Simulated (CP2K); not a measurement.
# triplet O3 at UPade/SZV-MOLOPT-SR-GTH (core potential)

Wanted: the energy of triplet O3. 

The calculation is run with CP2K 2026.2.

### 1 The system as given

The species is O3 (3 atoms), meant as a triplet with charge 0. SMILES of the parent species: `O=[O+][O-]`. The coordinates come from a PBE0-D4/def2-TZVP relaxation. That shape belongs to the parent species and isn't relaxed for this state.

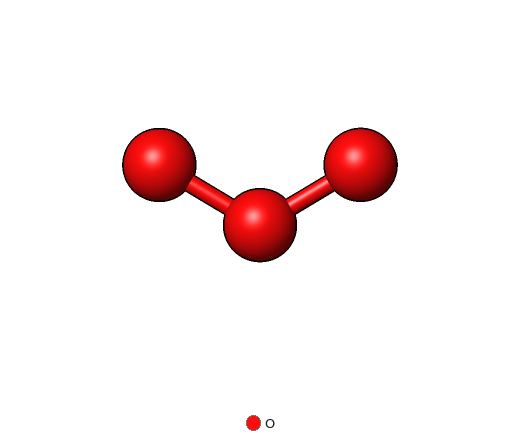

Viewed from a chosen angle; oxygen red.

### 2 The energy at UPade/SZV-MOLOPT-SR-GTH (core potential)

Input file molecule.inp:

```
&GLOBAL
    PROJECT_NAME molecule
    RUN_TYPE ENERGY
    PRINT_LEVEL MEDIUM
&END GLOBAL
&FORCE_EVAL
    METHOD QS
    &DFT
        BASIS_SET_FILE_NAME BASIS_MOLOPT
        POTENTIAL_FILE_NAME GTH_POTENTIALS
        CHARGE 0
        MULTIPLICITY 3
        UKS T
        # Quickstep
        &QS
            METHOD GPW
            EPS_DEFAULT 1.0E-10
        &END QS
        &MGRID
            CUTOFF 400
            REL_CUTOFF 50
            NGRIDS 4
        &END MGRID
        &POISSON
            PERIODIC NONE
            POISSON_SOLVER MULTIPOLE
        &END POISSON
        &SCF
            SCF_GUESS ATOMIC
            EPS_SCF 1.0E-06
            MAX_SCF 30
            &OT ON
                MINIMIZER DIIS
                PRECONDITIONER FULL_SINGLE_INVERSE
            &END OT
            &OUTER_SCF
                EPS_SCF 1.0E-06
                MAX_SCF 8
            &END OUTER_SCF
        &END SCF
        # functional
        &XC
            &XC_FUNCTIONAL PADE
            &END XC_FUNCTIONAL
        &END XC
        &PRINT
            &MOMENTS
                PERIODIC F
                REFERENCE COM
                MAX_MOMENT 1
            &END MOMENTS
            &MO_CUBES
                NLUMO 1
                NHOMO -1
                WRITE_CUBE F
            &END MO_CUBES
            &HIRSHFELD OFF
            &END HIRSHFELD
        &END PRINT
    &END DFT
    # structure
    &SUBSYS
        &CELL
            ABC [angstrom] 8.5 8.4 7.7
            PERIODIC NONE
        &END CELL
        &COORD
            O      4.984250     3.505300     4.179800
            O      3.906650     3.723600     3.610900
            O      3.515750     4.894700     3.520200
        &END COORD
        &KIND O
            BASIS_SET SZV-MOLOPT-SR-GTH-q6
            POTENTIAL GTH-PADE-q6
        &END KIND
    &END SUBSYS
&END FORCE_EVAL
```

The run is started by

```sh
$ OMP_NUM_THREADS=1 cp2k.psmp molecule.inp > molecule.out
```

The log of the run:

```text
CP2K| version string:                                       CP2K version 2026.2
[...]
 GLOBAL| Method name                                                        CP2K
[...]
 GLOBAL| Run type                                                         ENERGY
[...]
 DFT| Spin unrestricted (spin-polarized) Kohn-Sham calculation               UKS
 DFT| Multiplicity                                                             3
[...]
 DFT| Charge                                                                   0
[...]
 FUNCTIONAL| PADE:
 QS| Method:                                                                 GPW
[...]
 QS| Density cutoff [a.u.]:                                                200.0
[...]
 QS| Relative density cutoff [a.u.]:                                        25.0
[...]
                             - Atoms:                                          3
[...]
                             - Spherical basis functions:                     12
[...]
 Number of electrons:                                                         10
[...]
     1 OT DIIS     0.80E-01    0.4     0.23114327       -46.1689661003 -4.62E+01
[...]
    16 OT DIIS     0.80E-01    0.5     0.00000091       -47.4676212805 -6.95E-11
  *** SCF run converged in    16 steps ***
[...]
  Overlap energy of the core charge distribution:               0.00000000073367
  Self energy of the core charge distribution:               -123.03582788452816
  Core Hamiltonian energy:                                     34.42140491532721
  Hartree energy:                                              51.14776923841643
  Exchange-correlation energy:                                -10.00096755048372
  Total energy:                                               -47.46762128053456
[...]
                     Mulliken Population Analysis
 #  Atom  Element  Kind  Atomic population (alpha,beta) Net charge  Spin moment
       1     O        1         3.409012     2.636892    -0.045903     0.772120
       2     O        1         3.181964     2.726285     0.091751     0.455680
       3     O        1         3.409024     2.636824    -0.045847     0.772200
 # Total charge and spin       10.000000     8.000000     0.000000     2.000000
[...]
  Dipole moment [Debye]
    X= -0.3262383E-01 Y= -0.4486718E-01 Z= -0.2271746E-01  Total=      0.0599455
[...]
 HOMO - LUMO gap [eV] :    0.669121
 ENERGY| Total FORCE_EVAL ( QS ) energy [hartree]            -47.467621280534559
[...]
```

It took 24 s on 1 thread of Arm Neoverse V1, shared host; peak memory 0.53 GiB.

### 3 What came out

At UPade/SZV-MOLOPT-SR-GTH (core potential):

| quantity | value |
| --- | --- |
| total energy | -47.46762 Eh |
| dipole moment | 0.06 D |
| HOMO energy (highest over α and β) | -7.60 eV |
| ⟨S²⟩ | 2.001 |
